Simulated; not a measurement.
# Eu (Im-3m) at temperature and pressure, part 2 of 5

Aim: how pressure changes the thermal expansion of Eu.

DFT PBE, scalar-relativistic, plane waves, PAW.

So far. Step 2 (Probe on a coarse mesh): The start is under -1.6 GPa at this level and looks like a metal on this mesh.

The database entry behind the starting cell differs from later determinations by our own check (about 0.5 % long), so it need not match the best structure at ambient conditions.

## (3) Relaxation

Phonons are second derivatives about a minimum, so cell and atoms are relaxed first, inside the symmetry of the start.

input.yaml

```yaml
crystal:
  lattice:
    - [-2.303, 2.303, 2.303]
    - [2.303, -2.303, 2.303]
    - [2.303, 2.303, -2.303]
  atoms:
    - { symbol: Eu, position: [0.0, 0.0, 0.0], spin: 7.87 }
kpoints:
  mp_grid: { grid: [14, 14, 14] }
hamiltonian:
  xc: pbe
scf:
  occupations: { method: gaussian, width: 0.1 }
  lower_state_search: "off"
output:
  forces: true
  stress: true
  eigenvalues: true
  populations: true
  write_density: true
  write_potential: true
  elf: true
  volumetric_format: npy
magnetization:
  spin_polarized: true
relax:
  adjacent_minimum: "off"
  f_tol: 0.005
  max_steps: 80
  cell: { stress_tol: 0.05 }
```

Run with:

```bash
dft run input.yaml --threads 8 --pin off --max-ram 16384MiB --backend cpu --events-out ev --progress --plain --runs-dir out
```

Numbers of over 12 decimals in the logs are rounded to 6 here.

The program printed:

```text
[...]
Crystal: 1 atoms, lattice volume = 48.859 Å³
Basis set: ecut = 420 eV, 959 PW (Γ), exchange–correlation on 54×54×54 points (8 copies of the dense FFT grid, shifted against one another)
Bands: 17, of which v1, the nominal top of the filled ones, is band 9 counted from 1 (8 counted from 0)
Symmetry: 48 space group operations
[...]
k-points: 104 of 2744
[...]
Starting moments: Σ|m| = 7.87 μB on 1 of 1 site
[...]
SCF iter   1: F=—  HF=-8764.627760 eV  |F-HF|=—  |Δ(HF+E_count)|=         —  Δρ=2.75e-1 (↑2.75e-1 ↓2.00e-1)  dr2=2.77e0  dr2_m=2.52e1  M=8.141 μB ∫|m|=8.141 μB  β_m=1.00  ethr=3.10e-3  ⟨swp⟩=5.0  Hψ=15165  notcnv=0
[...]
SCF iter  23: F=-8766.436093 eV  HF=-8766.436093 eV  |F-HF|=3.64e-11  |Δ(HF+E_count)|=   1.36e-9  Δρ=1.51e-7 (↑1.27e-7 ↓1.51e-7)  dr2=3.99e-11  dr2_m=8.71e-13  M=7.349 μB ∫|m|=7.349 μB  ethr=2.36e-12  ⟨swp⟩=4.9  Hψ=15035  notcnv=0
the search or the solves at the SCF's close seem to have found levels that the self-consistency loop had missed (the run counts 1). By its estimate they hold under 1e-12 electrons; where the run keeps them, the occupations were computed again with them
SCF 1 converged in 23 iterations: F = -8766.436093 eV  dr2 = 3.99e-11
[...]
relax step   1: F+E_penalty+E_count = -8766.43609315 eV  Δ(F+E_penalty+E_count) = +0.000e0 eV  max|allowed force component| = 0.000e0 eV/Å  Δτ_max = 0.0000 Å  P = -1.559 GPa  Ω = 48.859 Å³  (23 SCF iters, dr2 threshold 1.00e-7 eV, accepted)
Crystal: 1 atoms, lattice volume = 46.887 Å³
Basis set: ecut = 420 eV, 935 PW (Γ), exchange–correlation on 54×54×54 points (8 copies of the dense FFT grid, shifted against one another)
[...]
Starting moments: Σ|m| = 7.87 μB on 1 of 1 site; this step starts from the density that it was given
[...]
iter 1 solved again at ethr=4.59e-6 eV; its pass at ethr=3.10e-3 eV (dr2=7.80e-4 eV) is discarded
[...]
SCF iter   9: F=-8766.454015 eV  HF=-8766.454015 eV  |F-HF|=6.86e-10  |Δ(HF+E_count)|=   5.16e-7  Δρ=3.65e-6 (↑3.65e-6 ↓1.83e-6)  dr2=5.61e-9  dr2_m=2.18e-9  M=7.320 μB ∫|m|=7.320 μB  ethr=5.88e-10  ⟨swp⟩=7.5  Hψ=19750  notcnv=0
SCF 2 converged in 9 iterations: F = -8766.454015 eV  dr2 = 5.61e-9
relax step   2: F+E_penalty+E_count = -8766.45401515 eV  Δ(F+E_penalty+E_count) = -1.792e-2 eV  max|allowed force component| = 0.000e0 eV/Å  Δτ_max = 0.0000 Å  P = -1.199 GPa  Ω = 46.887 Å³  energy of the carried Pulay correction = +8.891e-4 eV  (9 SCF iters, dr2 threshold 1.00e-7 eV, accepted)
Crystal: 1 atoms, lattice volume = 41.338 Å³
Basis set: ecut = 420 eV, 791 PW (Γ), exchange–correlation on 54×54×54 points (8 copies of the dense FFT grid, shifted against one another)
[...]
SCF iter  10: F=-8766.474842 eV  HF=-8766.474842 eV  |F-HF|=4.58e-10  |Δ(HF+E_count)|=   7.13e-9  Δρ=1.67e-6 (↑1.67e-6 ↓4.65e-7)  dr2=1.18e-9  dr2_m=2.84e-10  M=7.244 μB ∫|m|=7.244 μB  ethr=1.27e-10  ⟨swp⟩=5.8  Hψ=15990  notcnv=0
SCF 3 converged in 10 iterations: F = -8766.474842 eV  dr2 = 1.18e-9
[...]
relax step   3: F+E_penalty+E_count = -8766.47484179 eV  Δ(F+E_penalty+E_count) = -2.083e-2 eV  max|allowed force component| = 0.000e0 eV/Å  Δτ_max = 0.0000 Å  P = +0.311 GPa  Ω = 41.338 Å³  energy of the carried Pulay correction = +3.764e-3 eV  (10 SCF iters, dr2 threshold 1.00e-7 eV, accepted)
[...]
relax step   4: F+E_penalty+E_count = -8766.47514632 eV  Δ(F+E_penalty+E_count) = -3.045e-4 eV  max|allowed force component| = 0.000e0 eV/Å  Δτ_max = 0.0000 Å  P = -0.024 GPa  Ω = 42.316 Å³  energy of the carried Pulay correction = +3.212e-3 eV  (8 SCF iters, dr2 threshold 1.00e-7 eV, accepted)
[...]
relax step   5: F+E_penalty+E_count = -8766.47241693 eV  Δ(F+E_penalty+E_count) = +2.729e-3 eV  max|allowed force component| = 0.000e0 eV/Å  Δτ_max = 0.0000 Å  P = -0.060 GPa  Ω = 42.316 Å³  stress off target by 6.01e-2 GPa  SCF on the basis re-selected at this cell (its energy is not comparable with the rows above)  (8 SCF iters)
[...]
relax step   6: F+E_penalty+E_count = -8766.47252733 eV  Δ(F+E_penalty+E_count) = -1.104e-4 eV  max|allowed force component| = 0.000e0 eV/Å  Δτ_max = 0.0000 Å  P = -0.008 GPa  Ω = 42.151 Å³  energy of the carried Pulay correction = +7.553e-5 eV  (7 SCF iters, dr2 threshold 9.02e-9 eV, accepted)
[...]
SCF iter   7: F=-8766.472453 eV  HF=-8766.472453 eV  |F-HF|=1.82e-12  |Δ(HF+E_count)|=  5.82e-11  Δρ=6.50e-8 (↑6.50e-8 ↓5.29e-8)  dr2=1.38e-12  dr2_m=1.07e-12  M=7.254 μB ∫|m|=7.254 μB  ethr=1.00e-12  ⟨swp⟩=6.5  Hψ=12932  notcnv=0
SCF 7 converged in 7 iterations: F = -8766.472453 eV  dr2 = 1.38e-12
relax step   7: F+E_penalty+E_count = -8766.47245339 eV  Δ(F+E_penalty+E_count) = +7.394e-5 eV  max|allowed force component| = 0.000e0 eV/Å  Δτ_max = 0.0000 Å  P = -0.008 GPa  Ω = 42.151 Å³  stress off target by 7.52e-3 GPa  SCF on the basis re-selected at this cell (its energy is not comparable with the rows above)  (7 SCF iters)
[...]
SCF converged after 7 iterations
Magnetization: 7.2539 μB (12.1270 up, 4.8730 down)
Absolute magnetization: 7.2539 μB (∫|ρ↑−ρ↓|, with the PAW one-centre terms)
[...]
Per-site moments (μB) at R_I (Å): [(7.009970, 1.566390)]
Free energy (F): -8766.472453 eV
[...]
Internal energy: -8766.465488 eV  (E = F + TS)
E sigma→0 (E₀):  -8766.468971 eV
Entropy (-TS):   -0.006966 eV (-6.966 meV/atom)
Fermi energy:    9.130542 eV
[...]
--- Stress (GPa, compression-positive) ---
       -0.007520      -0.000000      -0.000000
        0.000000      -0.007520      -0.000000
       -0.000000      -0.000000      -0.007520
  P = ⅓ Tr σ = -0.0075 GPa (-0.075 kbar)
--- Band table (eV; the first three rows and the last of 208) ---
  k-point 0 ↑: bands = [... 5 lower, 8.5726, 8.5726, 8.5726, 8.7311, 8.7311, 8.7311, 8.7715, 10.9616, ... 4 higher]
  k-point 1 ↑: bands = [... 5 lower, 8.5714, 8.5744, 8.5764, 8.7244, 8.7275, 8.7280, 8.7610, 10.8763, ... 4 higher]
  k-point 2 ↑: bands = [... 5 lower, 8.5688, 8.5786, 8.5882, 8.7073, 8.7078, 8.7210, 8.7480, 10.6524, ... 4 higher]
  k-point 103 ↓: bands = [... 5 lower, 8.7858, 12.9772, 12.9772, 12.9772, 13.1463, 13.5125, 13.5125, 13.5125, ... 4 higher]
--- Relaxed structure (5 steps of the walk, 5 accepted, 2 SCFs on fresh bases) ---
  F+E_penalty+E_count = -8766.47245339 eV   max|allowed force component| = 0.000e0 eV/Å   (the final SCF, on the basis selected at the relaxed cell)
  cell:  # Å, volume = 42.1508 Å³
    - [-2.192377, 2.192377, 2.192377]
    - [2.192377, -2.192377, 2.192377]
    - [2.192377, 2.192377, -2.192377]
  atoms:
    - { symbol: Eu, position: [0.0, 0.0, 0.0] }
--- Löwdin populations: 1 site ---
  site symbol       q [e]    m [muB]
     0     Eu     16.9770     7.2451
  spilling = 0.001352 (of n_electrons = 17.000000)
```

The job ended after 13 s (8 threads of Arm Neoverse V1, shared host; peak memory 0.48 GiB).

The steps of the relaxation:

```csv
step,energy less that of the first step (eV),largest force component (eV/Å),pressure (GPa),volume (Å³)
1,0.0000,0.0000,-1.56,48.86
2,-0.0179,0.0000,-1.20,46.89
3,-0.0387,0.0000,0.31,41.34
4,-0.0391,0.0000,-0.02,42.32
5*,-0.0363,0.0000,-0.06,42.32
6,-0.0364,0.0000,-0.01,42.15
7*,-0.0364,0.0000,-0.01,42.15
```

Relaxation steps marked * repeat the geometry before them on a plane-wave basis chosen anew for their cell, so energy and pressure can jump there.

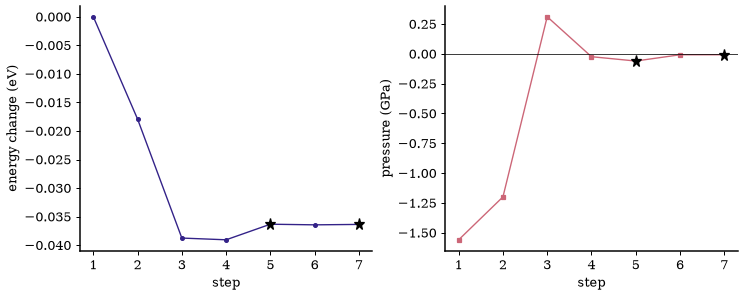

Energy and pressure along the relaxation. Stars mark steps on a basis chosen anew.

```csv
"conventional cell, symmetrised",before,after,change
a (Å),4.606,4.385,-4.8 %
b (Å),4.606,4.385,-4.8 %
c (Å),4.606,4.385,-4.8 %
volume (Å³/atom),48.86,42.15,-13.7 %
```

The relaxed structure:

```cif
data_structure
_symmetry_space_group_name_H-M 'P 1'
_symmetry_Int_Tables_number 1
_cell_length_a 3.7973
_cell_length_b 3.7973
_cell_length_c 3.7973
_cell_angle_alpha 109.471
_cell_angle_beta 109.471
_cell_angle_gamma 109.471
_cell_volume 42.15
loop_
_atom_site_label
_atom_site_type_symbol
_atom_site_fract_x
_atom_site_fract_y
_atom_site_fract_z
_atom_site_occupancy
Eu1 Eu 0.00000 0.00000 0.00000 1
```

This step gave:

- magnetization: 7.254 μB
- absolute magnetization: 7.254 μB
- site moments: 7.010 μB
- pressure: -0.007520 GPa
- volume per atom: 42.15 Å³/atom

Site moment by atom:

```csv
atom,site moment (μB)
Eu1,7.01
```

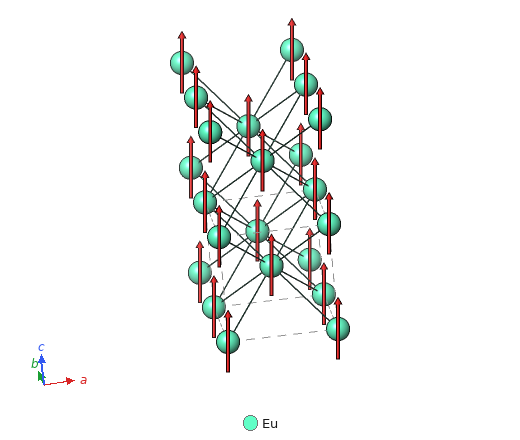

Site moment as arrows, the longest 7.01 μB. Up and down stand for the sign. Arrows give size and sign along the axis of quantisation, drawn up and down the page. 1×2×2 conventional cells are drawn. Some periodic images of atoms are drawn too.

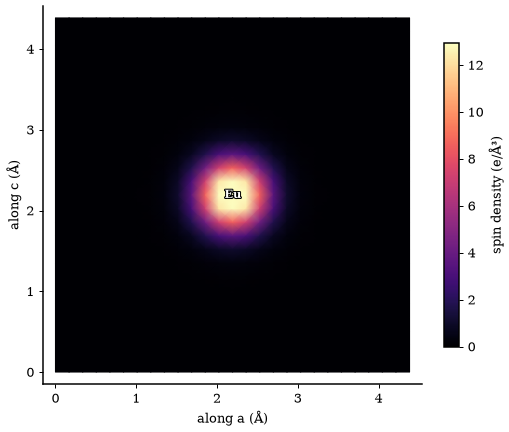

Spin density in the ac plane of the conventional cell at fractional y = 0.000, with atoms of Eu within 0.2 Å of it. The map starts off the cell's origin, so that atoms lie inside it.

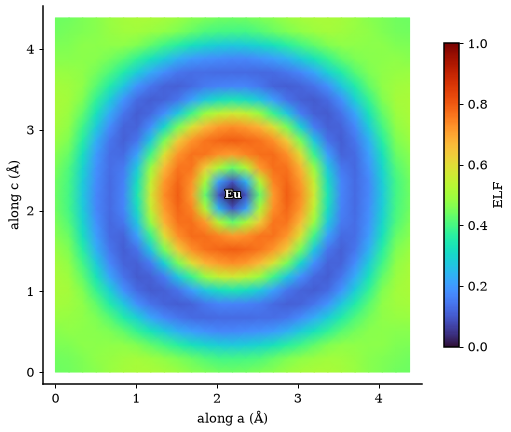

ELF in the ac plane of the conventional cell at fractional y = 0.000, with atoms of Eu within 0.2 Å of it. It is the smooth field of the valence electrons, not physical close to the nuclei. The map starts off the cell's origin, so that atoms lie inside it.

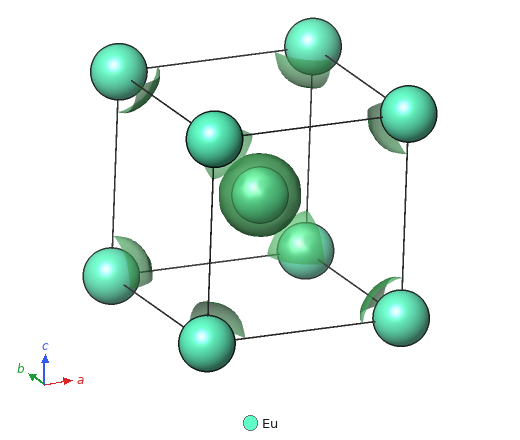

Surface of ELF = 0.72.

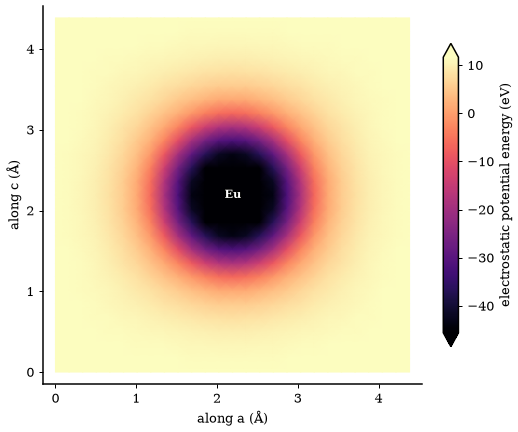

Electrostatic potential energy in the ac plane of the conventional cell at fractional y = 0.000, with atoms of Eu within 0.2 Å of it. With pseudopotentials it is smooth inside the atoms' cores, unlike the true potential. The map starts off the cell's origin, so that atoms lie inside it.

The relaxation ends with a pressure of -0.01 GPa.

## (4) A second relaxation

The relaxation is run once more from where the first one ended, as the script does after a large change of volume or of the gap, with mesh and occupations reviewed.

input.yaml, the sections that differ from step 3:

```yaml
crystal:
  lattice:
    - [-2.1923774898, 2.1923774898, 2.1923774898]
    - [2.1923774898, -2.1923774898, 2.1923774898]
    - [2.1923774898, 2.1923774898, -2.1923774898]
  atoms:
    - { symbol: Eu, position: [0.0, 0.0, 0.0], spin: 7.71 }
output:
  forces: true
  stress: true
  eigenvalues: true
  populations: true
# kpoints, hamiltonian, scf, magnetization, relax: as in step 3
```

The program printed:

```text
[...]
Crystal: 1 atoms, lattice volume = 42.151 Å³
Basis set: ecut = 420 eV, 791 PW (Γ), exchange–correlation on 54×54×54 points (8 copies of the dense FFT grid, shifted against one another)
Bands: 17, of which v1, the nominal top of the filled ones, is band 9 counted from 1 (8 counted from 0)
Symmetry: 48 space group operations
[...]
cell:  # Å, volume = 42.1508 Å³
    - [-2.1923774898, 2.1923774898, 2.1923774898]
    - [2.1923774898, -2.1923774898, 2.1923774898]
    - [2.1923774898, 2.1923774898, -2.1923774898]
  atoms:
    - { symbol: Eu, position: [0.0, 0.0, 0.0] }
--- Löwdin populations: 1 site ---
  site symbol       q [e]    m [muB]
     0     Eu     16.9770     7.2451
  spilling = 0.001352 (of n_electrons = 17.000000)
[key lines of the parts left out:]
SCF converged after 6 iterations
Magnetization: 7.2539 μB (12.1270 up, 4.8730 down)
Free energy (F): -8766.472453 eV
Fermi energy:    9.130540 eV
P = ⅓ Tr σ = -0.0075 GPa (-0.075 kbar)
```

Wall time 5 s (8 threads); peak memory 0.45 GiB; 30 s of CPU time.

Little changed from the start: no atom moved by 0.005 Å and no cell edge by 0.1 %.

This step gave:

| Item | Value |
| --- | --- |
| pressure | -0.007522 GPa |

## (5) Tight relaxation

The thresholds are tightened for a last relaxation ahead of the phonons, and where mesh or smearing change with them the cell follows.

input.yaml, the sections that differ from step 4:

```yaml
kpoints:
  mp_grid: { grid: [16, 16, 16] }
scf:
  occupations: { method: gaussian, width: 0.15 }
  lower_state_search: "off"
output:
  forces: true
  stress: true
  eigenvalues: true
  populations: true
  write_density: true
  write_potential: true
  elf: true
  volumetric_format: npy
relax:
  adjacent_minimum: "off"
  f_tol: 0.001
  max_steps: 60
  cell: { stress_tol: 0.01 }
# crystal, hamiltonian, magnetization: as in step 4
```

The program printed:

```text
[...]
Crystal: 1 atoms, lattice volume = 42.151 Å³
Basis set: ecut = 420 eV, 791 PW (Γ), exchange–correlation on 54×54×54 points (8 copies of the dense FFT grid, shifted against one another)
Bands: 17, of which v1, the nominal top of the filled ones, is band 9 counted from 1 (8 counted from 0)
Symmetry: 48 space group operations
[...]
k-points: 145 of 4096
[...]
Starting moments: Σ|m| = 7.71 μB on 1 of 1 site
[...]
SCF iter   1: F=—  HF=-8764.566940 eV  |F-HF|=—  |Δ(HF+E_count)|=         —  Δρ=2.96e-1 (↑2.96e-1 ↓2.20e-1)  dr2=2.47e0  dr2_m=2.56e1  M=8.134 μB ∫|m|=8.134 μB  β_m=1.00  ethr=3.10e-3  ⟨swp⟩=5.0  Hψ=21223  notcnv=0
[...]
SCF iter  20: F=-8766.477210 eV  HF=-8766.477210 eV  |F-HF|=1.04e-8  |Δ(HF+E_count)|=   2.25e-6  Δρ=6.25e-6 (↑6.25e-6 ↓4.66e-6)  dr2=1.12e-8  dr2_m=8.94e-9  M=7.277 μB ∫|m|=7.277 μB  ethr=5.80e-10  ⟨swp⟩=11.0  Hψ=34106  notcnv=0
SCF 1 converged in 20 iterations: F = -8766.477210 eV  dr2 = 1.12e-8
[...]
relax step   1: F+E_penalty+E_count = -8766.47720967 eV  Δ(F+E_penalty+E_count) = +0.000e0 eV  max|allowed force component| = 0.000e0 eV/Å  Δτ_max = 0.0000 Å  P = +0.014 GPa  Ω = 42.151 Å³  (20 SCF iters, dr2 threshold 1.00e-7 eV, accepted)
Crystal: 1 atoms, lattice volume = 42.165 Å³
[...]
SCF iter   5: F=-8766.477204 eV  HF=-8766.477204 eV  |F-HF|=3.15e-10  |Δ(HF+E_count)|=   2.70e-9  Δρ=4.43e-7 (↑4.01e-7 ↓4.43e-7)  dr2=2.12e-11  dr2_m=6.30e-11  M=7.276 μB ∫|m|=7.276 μB  ethr=2.77e-12  ⟨swp⟩=7.1  Hψ=19355  notcnv=0
SCF 2 converged in 5 iterations: F = -8766.477204 eV  dr2 = 2.12e-11
relax step   2: F+E_penalty+E_count = -8766.47720411 eV  Δ(F+E_penalty+E_count) = +5.559e-6 eV  max|allowed force component| = 0.000e0 eV/Å  Δτ_max = 0.0000 Å  P = +0.008 GPa  Ω = 42.165 Å³  energy of the carried Pulay correction = -6.573e-6 eV  (5 SCF iters, dr2 threshold 4.72e-10 eV, accepted)
[...]
SCF iter   8: F=-8766.477212 eV  HF=-8766.477212 eV  |F-HF|=3.64e-12  |Δ(HF+E_count)|=  5.46e-12  Δρ=2.22e-8 (↑2.22e-8 ↓3.85e-9)  dr2=2.46e-13  dr2_m=5.31e-14  M=7.276 μB ∫|m|=7.276 μB  ethr=1.00e-12  ⟨swp⟩=4.0  Hψ=17363  notcnv=0
SCF 3 converged in 8 iterations: F = -8766.477212 eV  dr2 = 2.46e-13
relax step   3: F+E_penalty+E_count = -8766.47721219 eV  Δ(F+E_penalty+E_count) = -8.083e-6 eV  max|allowed force component| = 0.000e0 eV/Å  Δτ_max = 0.0000 Å  P = +0.008 GPa  Ω = 42.165 Å³  stress off target by 8.14e-3 GPa  SCF on the basis re-selected at this cell (its energy is not comparable with the rows above)  (8 SCF iters)
[...]
SCF converged after 8 iterations
Magnetization: 7.2764 μB (12.1382 up, 4.8618 down)
Absolute magnetization: 7.2764 μB (∫|ρ↑−ρ↓|, with the PAW one-centre terms)
[...]
Per-site moments (μB) at R_I (Å): [(7.020308, 1.566569)]
Free energy (F): -8766.477212 eV
[...]
Internal energy: -8766.461190 eV  (E = F + TS)
E sigma→0 (E₀):  -8766.469201 eV
Entropy (-TS):   -0.016022 eV (-16.022 meV/atom)
Fermi energy:    9.120774 eV
[...]
--- Stress (GPa, compression-positive) ---
        0.008142      -0.000000      -0.000000
       -0.000000       0.008142       0.000000
        0.000000      -0.000000       0.008142
  P = ⅓ Tr σ = 0.0081 GPa (0.081 kbar)
--- Band table (eV; the first three rows and the last of 290) ---
  k-point 0 ↑: bands = [... 5 lower, 8.5635, 8.5635, 8.5635, 8.7216, 8.7216, 8.7216, 8.7622, 10.9532, ... 4 higher]
  k-point 1 ↑: bands = [... 5 lower, 8.5626, 8.5649, 8.5664, 8.7164, 8.7190, 8.7192, 8.7539, 10.8874, ... 4 higher]
  k-point 2 ↑: bands = [... 5 lower, 8.5604, 8.5684, 8.5754, 8.7028, 8.7054, 8.7134, 8.7407, 10.7092, ... 4 higher]
  k-point 144 ↓: bands = [... 5 lower, 8.7949, 12.9726, 12.9726, 12.9726, 13.1388, 13.5041, 13.5041, 13.5041, ... 4 higher]
--- Relaxed structure (2 steps of the walk, 2 accepted, 1 SCFs on fresh bases) ---
[...]
cell:  # Å, volume = 42.1653 Å³
    - [-2.192628, 2.192628, 2.192628]
    - [2.192628, -2.192628, 2.192628]
    - [2.192628, 2.192628, -2.192628]
  atoms:
    - { symbol: Eu, position: [0.0, 0.0, 0.0] }
--- Löwdin populations: 1 site ---
  site symbol       q [e]    m [muB]
     0     Eu     16.9767     7.2670
  spilling = 0.001369 (of n_electrons = 17.000000)
```

The job ended after 7.3 s (8 threads; peak memory 0.52 GiB).

Little changed from the start: no atom moved by 0.005 Å and no cell edge by 0.1 %.

This step gave:

| Item | Value |
| --- | --- |
| magnetization | 7.276 μB |
| absolute magnetization | 7.276 μB |
| site moments | 7.020 μB |
| pressure | 0.008142 GPa |
| volume per atom | 42.17 Å³/atom |

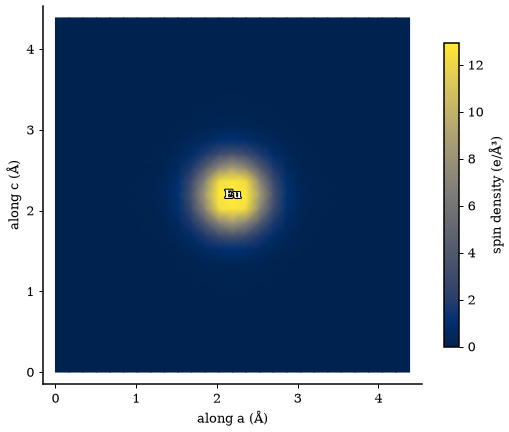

Spin density in the ac plane of the conventional cell at fractional y = 0.000, with atoms of Eu within 0.2 Å of it. The map starts off the cell's origin, so that atoms lie inside it.

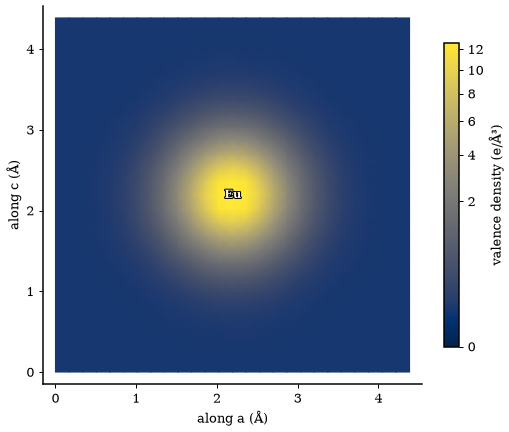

Valence density in the ac plane of the conventional cell at fractional y = 0.000, with atoms of Eu within 0.2 Å of it. It is the smooth field of the valence electrons, not physical close to the nuclei. The map starts off the cell's origin, so that atoms lie inside it. The colour scale is stretched toward low values.

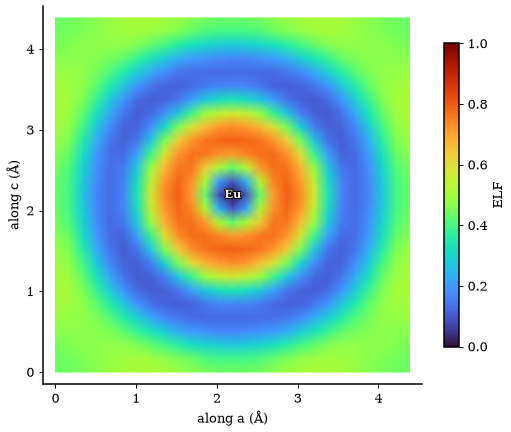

ELF in the ac plane of the conventional cell at fractional y = 0.000, with atoms of Eu within 0.2 Å of it. It is the smooth field of the valence electrons, not physical close to the nuclei. The map starts off the cell's origin, so that atoms lie inside it.

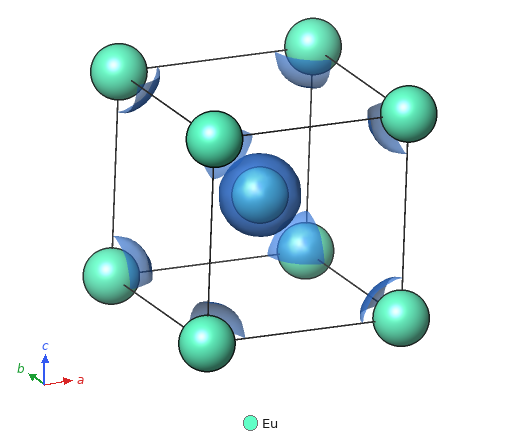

Surface of ELF = 0.72.

The residual pressure is 0.0081 GPa, small enough for phonons.

(Part 2 of 5 ends here.)

[Logs are printed without paths, hosts, clocks, repeated set-up lines and the standing remarks that a program may print on its own settings, such as how far it seeks lower states.]

[Hosts, paths, dates, database ids (printed as entryN), source tags and the programs' standing remarks are cut or masked in the printed files.]

[A step with changed settings may run another functional than the one named; its input shows which.]

[Pressures of single members of a volume series are the stress at the run's cutoff; with an incomplete basis they can lie off −dE/dV of the same runs, and they are not shown converged.]
